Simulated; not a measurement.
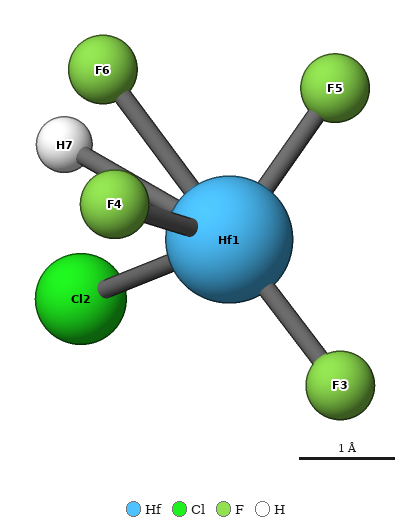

*The starting structure (ball-and-stick view, seen at a tilt; atoms are numbered from 1 in the order of the input). Sticks mark near contacts.*

Bond lengths as drawn: Cl–Hf 2.87 Å, F–Hf 1.98 to 2.28 Å and H–Hf 2.49 Å.

## HfHClF4: geometry relaxation

The run: geometry relaxation of HfHClF4. Method and program: RKS PBE0-D4/def2-SVP.

The input holds or restrains some coordinates. It belongs to a series of runs on one base structure; here: pulled along the bonds that form and break, towards end B. Figures and captions count atoms from 1; the log counts them from 0 in places.

**Output**
```
The last accepted step is kept in [file] (removed where the run ends without a failure and the disk answers)
Engine: dft, aarch64-unknown-linux-gnu
Functional definition: PBE0
  parameter a = 0.25
  parameter kappa = 0.804
  parameter beta = 0.06672455060314922
  exchange = (1 - a)*pbe_x(kappa = kappa, mu = beta*pi^2/3) + a*exact_x
  correlation = pbe_c(beta = beta)
1118 factors; integrals over basis functions are off by at most 3.9e-4 eV
mean field evaluation 1: about -24684.5674 eV, gradient 6.8e1 eV
mean field evaluation 2: about -24615.1981 eV, gradient 2.2e2 eV
mean field evaluation 4: about -24692.7494 eV, gradient 1.3e1 eV
mean field evaluation 8: about -24693.0873 eV, gradient 4.4e-1 eV
mean field evaluation 16: about -24693.0878 eV, gradient 2.9e-5 eV
mean field -24693.08778529 eV, -907.4542385332 hartree, gradient 3.1e-5 eV, S^2 0.000000; 0 other end points of the search recorded, 0 dependent functions left out
the calculation of the forces begins
reference -24693.08784252 eV, -907.4542406367 hartree; 33, 33 occupied and 78, 78 virtual orbitals, 1118 factors
relax step   1: F+E_penalty+E_count = -24693.20330137 eV  Δ(F+E_penalty+E_count) = +0.000e0 eV  max|allowed force component| = 3.841e0 eV/Å  E_restraint = 24.44475873 eV  max|allowed force component, restraints' pulls added| = 2.604e1 eV/Å  Δτ_max = 0.0000 Å  (31 SCF iters, accepted)
  distance Hf 0 - F 5 = 2.2800 Å
  distance H 6 - Cl 1 = 1.8371 Å
  distance Hf 0 - Cl 1 = 2.8700 Å
  distance H 6 - F 5 = 1.3461 Å
these checks for a lower state are left out or cut short: starts, cluster_reference, orbital_swaps, neighbouring_geometries, increment
1118 factors; integrals over basis functions are off by at most 4.0e-4 eV
mean field -24692.76422697 eV, -907.4423479845 hartree, gradient 1.9e-5 eV, S^2 0.000000; 0 other end points of the search recorded, 0 dependent functions left out
[... from here on the field's lines of each further geometry are left out, up to the last ...]
relax step   2: F+E_penalty+E_count = -24692.87700767 eV  Δ(F+E_penalty+E_count) = +3.263e-1 eV  max|allowed force component| = 2.907e0 eV/Å  E_restraint = 10.36787440 eV  max|allowed force component, restraints' pulls added| = 1.881e1 eV/Å  Δτ_max = 0.1949 Å  (37 SCF iters, accepted)
relax step   3: F+E_penalty+E_count = -24692.96595879 eV  Δ(F+E_penalty+E_count) = -8.895e-2 eV  max|allowed force component| = 2.436e0 eV/Å  E_restraint = 3.02412517 eV  max|allowed force component, restraints' pulls added| = 9.176e0 eV/Å  Δτ_max = 0.1949 Å  (37 SCF iters, accepted)
relax step   4: F+E_penalty+E_count = -24693.58535210 eV  Δ(F+E_penalty+E_count) = -6.194e-1 eV  max|allowed force component| = 1.280e0 eV/Å  E_restraint = 0.20603848 eV  max|allowed force component, restraints' pulls added| = 2.796e0 eV/Å  Δτ_max = 0.1978 Å  (36 SCF iters, accepted)
relax step   5: F+E_penalty+E_count = -24694.27879104 eV  Δ(F+E_penalty+E_count) = -6.934e-1 eV  max|allowed force component| = 1.367e0 eV/Å  E_restraint = 0.03738010 eV  max|allowed force component, restraints' pulls added| = 1.103e0 eV/Å  Δτ_max = 0.1948 Å  (35 SCF iters, accepted)
relax step   6: F+E_penalty+E_count = -24694.76716777 eV  Δ(F+E_penalty+E_count) = -4.884e-1 eV  max|allowed force component| = 1.257e0 eV/Å  E_restraint = 0.01484207 eV  max|allowed force component, restraints' pulls added| = 7.402e-1 eV/Å  Δτ_max = 0.1950 Å  (35 SCF iters, accepted)
relax step   7: F+E_penalty+E_count = -24695.11387296 eV  Δ(F+E_penalty+E_count) = -3.467e-1 eV  max|allowed force component| = 1.382e0 eV/Å  E_restraint = 0.01384855 eV  max|allowed force component, restraints' pulls added| = 7.789e-1 eV/Å  Δτ_max = 0.1949 Å  (35 SCF iters, accepted)
relax step   8: F+E_penalty+E_count = -24695.29739792 eV  Δ(F+E_penalty+E_count) = -1.835e-1 eV  max|allowed force component| = 1.204e0 eV/Å  E_restraint = 0.02753428 eV  max|allowed force component, restraints' pulls added| = 3.692e-1 eV/Å  Δτ_max = 0.1949 Å  (35 SCF iters, accepted)
the calculation of the forces begins
reference -24695.22852019 eV, -907.5329090900 hartree; 33, 33 occupied and 78, 78 virtual orbitals, 1119 factors
relax step   9: F+E_penalty+E_count = -24695.33919152 eV  Δ(F+E_penalty+E_count) = -4.179e-2 eV  max|allowed force component| = 1.195e0 eV/Å  E_restraint = 0.02946874 eV  max|allowed force component, restraints' pulls added| = 1.414e-1 eV/Å  Δτ_max = 0.2000 Å  (30 SCF iters, accepted)
  distance Hf 0 - F 5 = 1.9547 Å
  distance H 6 - Cl 1 = 1.3337 Å
  distance Hf 0 - Cl 1 = 3.7178 Å
  distance H 6 - F 5 = 2.1192 Å
1119 factors; integrals over basis functions are off by at most 1.1e-3 eV
mean field evaluation 96: about -24695.1599 eV, gradient 2.6e0 eV
```

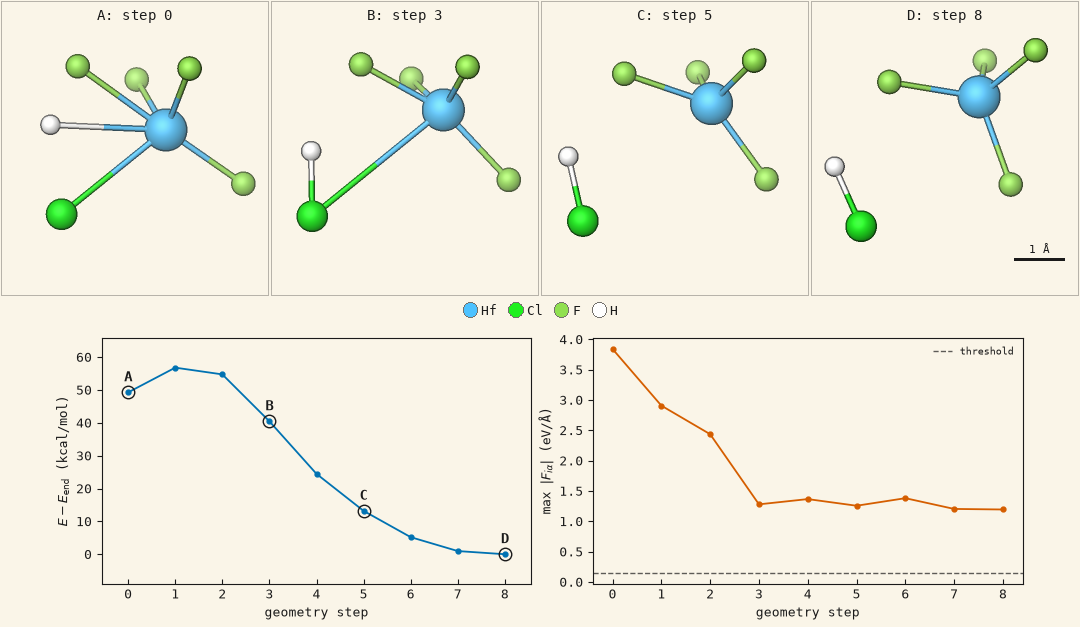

*Frames of the restrained relaxation (ball-and-stick view, seen at a tilt) above the curves, on which the letters mark them (the first geometry is step 0 here and step 1 in the log).*

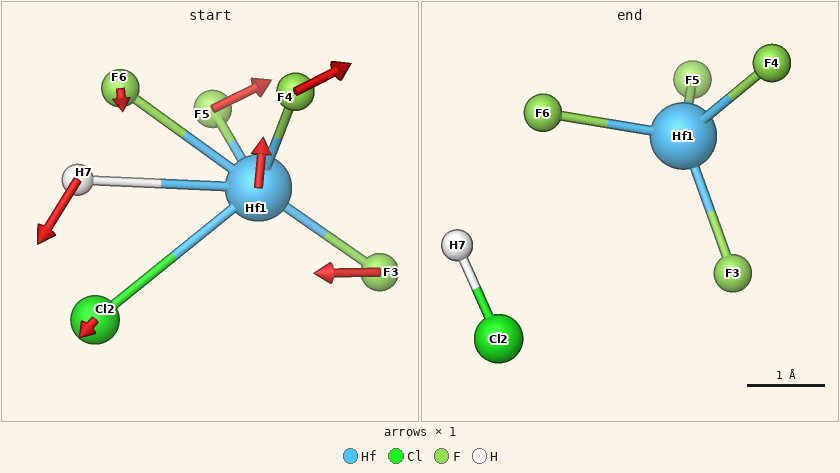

*Before (left) and after (right) the restrained relaxation, at one scale (ball-and-stick view, seen at a tilt). The red arrows give the displacements, at true length.*

The largest move after the best rigid fit is that of H7, 1.03 Å. By element the largest moves are H 1.03 Å, F 0.92 Å, Hf 0.68 Å, Cl 0.34 Å. Among the contacts that change: Hf1–H7 2.495 → 3.465 Å, Hf1–Cl2 2.870 → 3.718 Å, Cl2–H7 1.837 → 1.334 Å, Hf1–F6 2.280 → 1.955 Å. New bonds form: Cl2–H7 (1.84 → 1.33 Å). Bonds break: Hf1–Cl2 (2.87 → 3.72 Å). Among the angles that change: F3–Hf1–F6 178.9° → 118.5°, F4–Hf1–F6 70.0° → 107.0°, F3–Hf1–F4 109.5° → 107.2°. The energy falls by 49.3 kcal/mol in 8 geometry steps. The largest force component goes from 3.8 to 1.2 eV/Å. (Atoms are counted from 1 in the order of the input.)

```
mean field -24695.22846470 eV, -907.5329070506 hartree, gradient 2.2e-5 eV, S^2 0.000000; 1 other end points of the search recorded, 0 dependent functions left out
the calculation of the forces begins
reference -24695.22852019 eV, -907.5329090900 hartree; 33, 33 occupied and 78, 78 virtual orbitals, 1119 factors
Total energy: -24695.33924701 eV, -907.5369782256 hartree
Atom 0 at    -0.481877     0.000000    -0.473675 Å, force    -0.485551     0.000000     0.728674 eV/Å
Atom 1 at     0.032954     0.000000     3.208300 Å, force    -1.185271     0.000000    -0.254594 eV/Å
Atom 2 at     1.329255    -0.000000     0.105038 Å, force    -0.031293    -0.000000    -0.039583 eV/Å
Atom 3 at    -0.731116     1.550272    -1.537972 Å, force    -0.008845     0.018951    -0.080798 eV/Å
Atom 4 at    -0.731116    -1.550272    -1.537972 Å, force    -0.008845    -0.018951    -0.080798 eV/Å
Atom 5 at    -1.894312     0.000000     0.877580 Å, force     0.524805     0.000000    -0.520327 eV/Å
Atom 6 at    -1.264887    -0.000000     2.901200 Å, force     1.195001     0.000000     0.247426 eV/Å
Dipole moment:    -0.214306    -0.000000     0.044802 e Å
```

**Trajectory as extended XYZ (Å, eV, eV/Å), 9 frames, from step=1 to step=9**
```
7
Properties=species:S:1:pos:R:3:forces:R:3 step=1 energy=-24693.20330
Hf    0.0000    0.0000    0.0000   -2.8476   0.0000  -0.3270
Cl    0.0000    0.0000    2.8700   -1.2312   0.0000  -2.7579
F     1.8671    0.0000   -0.6593   -1.8722   0.0000   0.7095
F    -0.9326    1.6157   -0.6593    2.0326  -1.5677   0.2826
F    -0.9326   -1.6157   -0.6593    2.0326   1.5677   0.2826
F    -2.1637    0.0000    0.7189    2.4481   0.0000   3.8409
H    -1.5793    0.0000    1.9315   -0.5625   0.0000  -2.0308
7
Properties=species:S:1:pos:R:3:forces:R:3 step=2 energy=-24692.87701
Hf   -0.0791    0.0000   -0.1663   -1.8828   0.0000   1.6695
Cl   -0.0945    0.0000    2.9998   -2.1564   0.0000  -2.9072
F     1.8432    0.0000   -0.6534   -1.5940   0.0000   0.4420
F    -0.9197    1.6167   -0.6677    1.1137   0.3119  -0.8535
F    -0.9197   -1.6167   -0.6677    1.1137  -0.3119  -0.8535
F    -2.1229    0.0000    0.6221    2.1549   0.0000   2.3228
H    -1.4483    0.0000    2.0758    1.2509   0.0000   0.1798
7
Properties=species:S:1:pos:R:3:forces:R:3 step=3 energy=-24692.96596
Hf   -0.1454    0.0000   -0.2720   -0.8779   0.0000   2.0526
Cl   -0.1618    0.0000    3.0950   -2.0386   0.0000  -2.4361
F     1.8192    0.0000   -0.6483   -1.6232   0.0000   0.4381
F    -0.9097    1.6359   -0.6904    0.5792   1.6229  -1.3719
F    -0.9097   -1.6359   -0.6904    0.5792  -1.6229  -1.3719
F    -2.0928    0.0000    0.5101    1.8019   0.0000   1.5241
H    -1.3410    0.0000    2.2385    1.5795   0.0000   1.1650
7
Properties=species:S:1:pos:R:3:forces:R:3 step=4 energy=-24693.58535
Hf   -0.2259    0.0000   -0.3828   -0.5047   0.0000   1.1775
Cl   -0.2160    0.0000    3.2297   -0.6526   0.0000  -1.1288
F     1.7445    0.0000   -0.6303   -1.2735   0.0000   0.4535
F    -0.8724    1.7180   -0.7838    0.5166   0.9084  -1.1660
F    -0.8724   -1.7180   -0.7838    0.5166  -0.9084  -1.1660
F    -2.0219    0.0000    0.4678    0.9987   0.0000   1.2801
H    -1.2770    0.0000    2.4256    0.3990   0.0000   0.5498
7
Properties=species:S:1:pos:R:3:forces:R:3 step=5 energy=-24694.27879
Hf   -0.2881    0.0000   -0.4079   -1.3666   0.0000   0.5077
Cl   -0.1890    0.0000    3.2886   -0.7783   0.0000  -0.9839
F     1.6374    0.0000   -0.5633   -0.2459   0.0000   0.4722
F    -0.8015    1.7560   -0.9611    0.3783  -0.3066  -0.6686
F    -0.8015   -1.7560   -0.9611    0.3783   0.3066  -0.6686
F    -1.9913    0.0000    0.5804    1.0205   0.0000   0.8105
H    -1.3073    0.0000    2.5670    0.6137   0.0000   0.5307
7
Properties=species:S:1:pos:R:3:forces:R:3 step=6 energy=-24694.76717
Hf   -0.3517    0.0000   -0.4317   -0.9010   0.0000   0.4791
Cl   -0.1279    0.0000    3.2791   -1.2570   0.0000  -0.9051
F     1.5751    0.0000   -0.4272   -0.3848   0.0000   0.4688
F    -0.7629    1.7224   -1.1493    0.1419  -0.4584  -0.4207
F    -0.7629   -1.7224   -1.1493    0.1419   0.4584  -0.4207
F    -1.9593    0.0000    0.7038    1.0659   0.0000   0.2489
H    -1.3515    0.0000    2.7171    1.1930   0.0000   0.5498
7
Properties=species:S:1:pos:R:3:forces:R:3 step=7 energy=-24695.11387
Hf   -0.3963    0.0000   -0.4500   -0.6052   0.0000   0.4066
Cl   -0.0761    0.0000    3.2571   -1.3655   0.0000  -0.6259
F     1.5163    0.0000   -0.2414   -0.4997   0.0000   0.2916
F    -0.7599    1.6561   -1.3295    0.0935  -0.4687  -0.1545
F    -0.7599   -1.6561   -1.3295    0.0935   0.4687  -0.1545
F    -1.9098    0.0000    0.7989    0.9017   0.0000  -0.1700
H    -1.3555    0.0000    2.8369    1.3816   0.0000   0.4069
7
Properties=species:S:1:pos:R:3:forces:R:3 step=8 energy=-24695.29740
Hf   -0.4387    0.0000   -0.4514   -0.4156   0.0000   0.2720
Cl   -0.0278    0.0000    3.2471   -1.1764   0.0000  -0.4036
F     1.4373    0.0000   -0.0632   -0.3692   0.0000   0.1148
F    -0.7525    1.5808   -1.4691    0.0568  -0.2999   0.0281
F    -0.7525   -1.5808   -1.4691    0.0568   0.2999   0.0281
F    -1.8913    0.0000    0.8564    0.6434   0.0000  -0.3320
H    -1.3156    0.0000    2.8918    1.2042   0.0000   0.2926
7
Properties=species:S:1:pos:R:3:forces:R:3 step=9 energy=-24695.33919
Hf   -0.4819    0.0000   -0.4737   -0.4856   0.0000   0.7287
Cl    0.0330    0.0000    3.2083   -1.1853   0.0000  -0.2546
F     1.3293    0.0000    0.1050   -0.0313   0.0000  -0.0396
F    -0.7311    1.5503   -1.5380   -0.0088   0.0190  -0.0808
F    -0.7311   -1.5503   -1.5380   -0.0088  -0.0190  -0.0808
F    -1.8943    0.0000    0.8776    0.5248   0.0000  -0.5203
H    -1.2649    0.0000    2.9012    1.1950   0.0000   0.2474
```

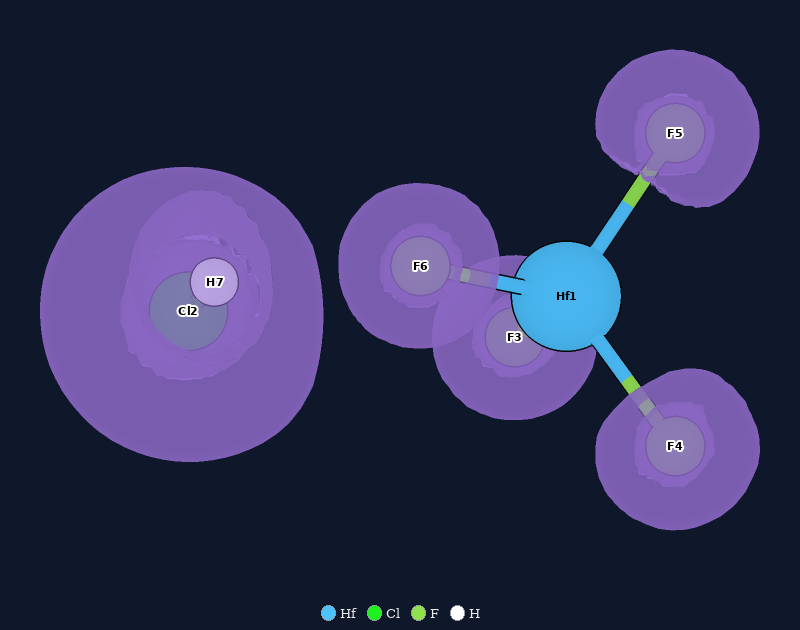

*Isosurface of the electron localisation function at 0.75 (purple), seen from the side. Core shells and regions of very low density are left out.*

Hf–F (1.90 Å): the ELF peaks at about 0.85 in the valence shell of F, 0.5 Å from its nucleus, and drops to about 0.20 between the two atoms.

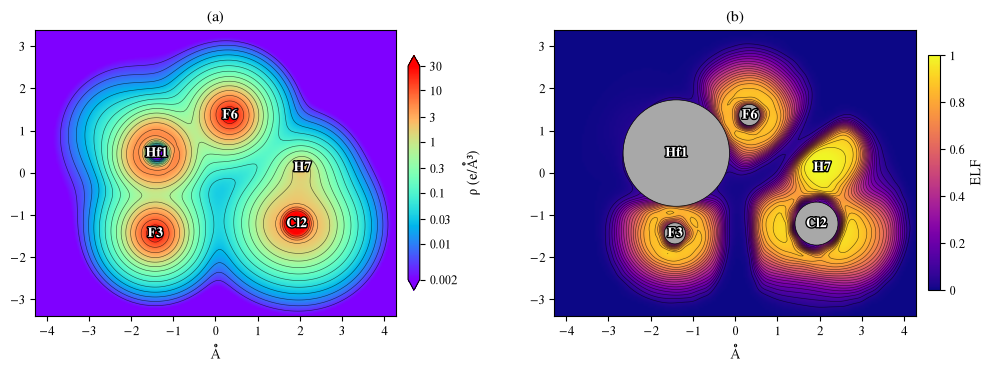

*(a) electron density; (b) electron localisation function on the plane of atoms F3, Hf1 and F6. Grey discs, where drawn, cover atomic cores.*

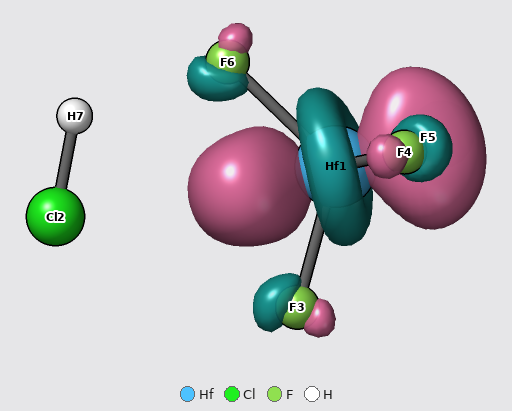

*One frontier orbital at ±0.15 Å⁻³ᐟ² (teal and pink are the two phases), seen face on.*

The LUMO, at −1.09 eV. It lies mainly on Hf1 (75 %).

The run was set up as follows.

**Input**
```yaml
crystal:
  periodic: [false, false, false]
  atoms:
    - { symbol: Hf, position_ang: [0.0, 0.0, 0.0] }
    - { symbol: Cl, position_ang: [0.0, 0.0, 2.87] }
    - { symbol: F, position_ang: [1.8671, 0.0, -0.6593] }
    - { symbol: F, position_ang: [-0.9326, 1.6157, -0.6593] }
    - { symbol: F, position_ang: [-0.9326, -1.6157, -0.6593] }
    - { symbol: F, position_ang: [-2.1637, 0.0, 0.7189] }
    - { symbol: H, position_ang: [-1.5793, 0.0, 1.9315] }
basis:
  gaussian: { orbitals: def2-SVP }
hamiltonian:
  xc: pbe0
  dispersion: d4
relax:
  f_tol: 0.15
  max_steps: 25
  restrain:
    - { distance: [0, 5], at: 1.98, k: 30.0 }
    - { distance: [6, 1], at: 1.37, k: 30.0 }
    - { distance: [0, 1], at: 3.72, k: 30.0 }
    - { distance: [6, 5], at: 2.12, k: 30.0 }
output:
  orbitals: {}
```

Run as:
```bash
dft run input.yaml --threads 2 --pin off --max-ram 3072MiB --backend cpu --events-out ev --progress --plain --runs-dir out
```

**Results in brief**

| quantity | value |
| --- | --- |
| outcome | converged under the restraints of the input |
| total energy | −24695.3392 eV |
| mean-field energy | −24695.2285 eV |
| largest force (length of the vector) at the end, held atoms and coordinates included | 1.220 eV/Å |
| hardware | 2 threads of Arm Neoverse V2, 24 GiB of memory available, shared host |
| wall time | 30 s (CPU time 58 s) |
| peak memory | 0.26 GiB |
